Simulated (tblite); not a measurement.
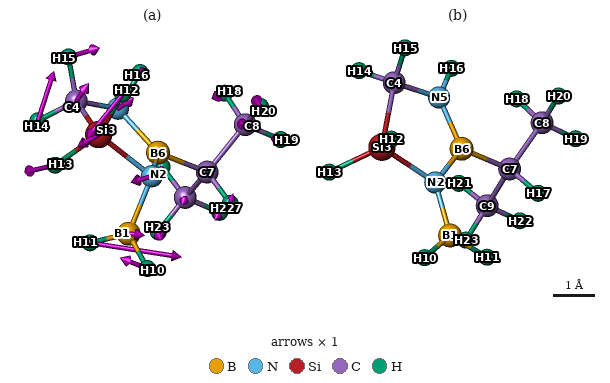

The structure of C4H14B2N2Si before (left) and after (right) a relaxation, at one scale. The purple arrows give the displacements, at their true length.

The picture is a ball-and-stick view, seen from a free direction.

Level of theory: GFN2-xTB geometry optimisation, gas phase in tblite. 

Summarise the run.

The largest move after the best rigid fit is that of H11, 2.32 Å. Largest moves by element: H 2.32 Å, Si 0.67 Å, N 0.66 Å, C 0.61 Å, B 0.43 Å. Among the contacts that change: N5–B6 1.550 → 1.386 Å, B1–N2 1.534 → 1.404 Å, Si3–C4 1.840 → 1.912 Å, N2–B6 1.535 → 1.471 Å. Among the angles between lasting bonds that change: B1–N2–B6 108.1° → 126.4°, B6–N5–H16 106.9° → 125.0°, B1–N2–Si3 106.8° → 123.0°. Among other motions, torsion angles change about B6–C7 by about 40°, Si3–C4 by about 20°. Over 183 geometry steps the energy falls by 225.5 kJ/mol.

Timing: the GFN2-xTB geometry optimisation behind this (23 atoms in its input) needed 2.9 s (wall time) on one thread of Arm Neoverse N1, with a peak memory of 0.18 GiB. The host was shared, so the time is rough.
